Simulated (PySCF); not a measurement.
# C₇H₁₄GeO: what the fields show

Input file:

```
{"job": {"kind": "uv", "xc": "B3LYP", "basis": "def2-SVPD", "ip": true}, "charge": 0, "multiplicity": 1}
Ge    -3.288447     1.261795     0.296342
O     -1.890596     0.737767    -0.679783
C     -0.570302     1.037074    -0.293257
C      0.339415     0.836530    -1.493005
C      1.747352     1.334836    -1.190552
C      2.309339     0.777226     0.098842
C      2.292931    -0.692614     0.382522
C      1.373998     0.220440     1.146541
C     -0.123955     0.173581     0.885216
H     -4.486067     1.161241    -0.656397
H     -3.480536     0.340955     1.518569
H     -3.035701     2.712465     0.760679
H     -0.492045     2.105307     0.007043
H      0.336568    -0.233645    -1.763170
H     -0.086809     1.374639    -2.353080
H      1.719341     2.435723    -1.108926
H      2.425056     1.106203    -2.030381
H      3.180553     1.321267     0.478193
H      3.147755    -1.131659     0.903308
H      1.833072    -1.355428    -0.357398
H      1.656435     0.410479     2.186233
H     -0.666019     0.486326     1.792839
H     -0.450338    -0.858676     0.671156
```

Command:

```sh
OMP_NUM_THREADS=1 python probes_run.py task.json out
```

Geometry: PBE0-D3(BJ)/def2-SVP.

Theory: B3LYP/def2-SVPD, SCF density, gas phase (PySCF).

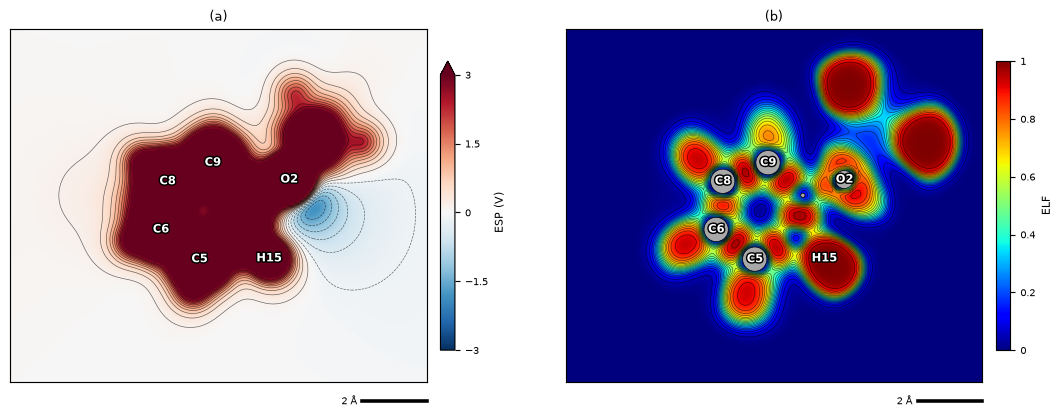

Figure 1. (a) molecular electrostatic potential; (b) ELF on the plane of atoms C6, C8 and C9. Grey discs cover the atomic cores in the ELF map.

Q: What do the fields say about this system?

A: The plane passes through O, C and H nuclei.
C–C (1.51 Å): the ELF peaks at about 0.95 between the atoms; localised, covalent bonding.
The ELF also peaks beside O2, away from the bonds: lone-pair regions.
In this plane, outside the dense part of the molecule, the potential is most negative (−1.8 V) near O2.

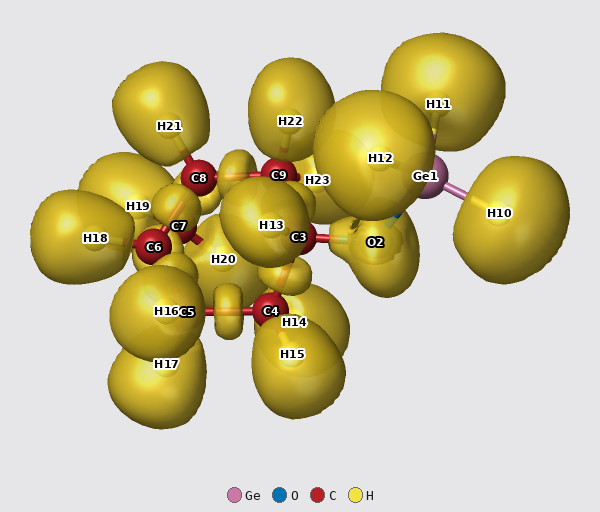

Figure 2. Isosurface of the electron localisation function at 0.75 (yellow), seen at a tilt. Core shells and regions of very low density are left out.

Q: What do the ELF domains correspond to?

A: The surface consists of eight regions between bonded C–C atoms (shared pairs), 14 regions around hydrogen nuclei and one region on O in which the atom's valence shell and bonds are merged. Along the contacts the grid gives the following. C–O (1.41 Å): the ELF peaks at about 0.90 between the atoms, as expected for a polar covalent bond. C–C (1.50 Å): the ELF peaks at about 0.90 between the atoms (a shared electron pair).

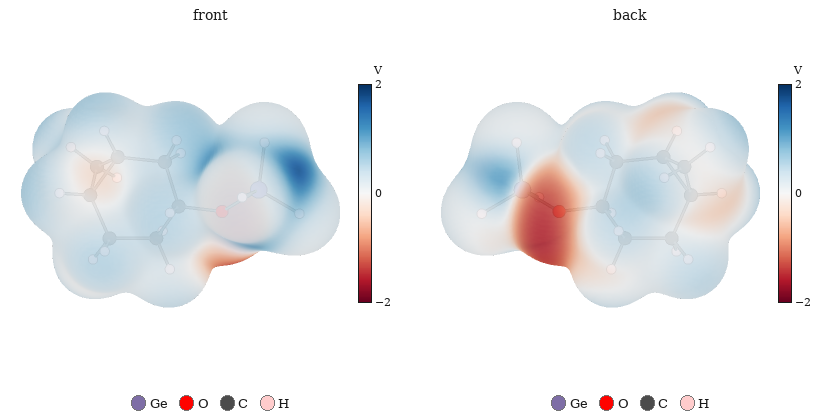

Figure 3. The electrostatic potential painted on the density surface at 0.002 e/bohr³, seen from the front and from behind; the colour scale runs from red (negative) to blue (positive).

Q: Describe the electrostatic potential map.

A: The most negative region (about −1.5 V) lies over O2, the most positive (about +1.4 V) over Ge1. O2 is a likely acceptor of a hydrogen bond.

The TDDFT B3LYP/def2-SVPD run behind this (23 atoms in its input) took 12 min on one thread of Arm Neoverse V2, with a peak memory of 1.4 GiB. The host was shared with other jobs.
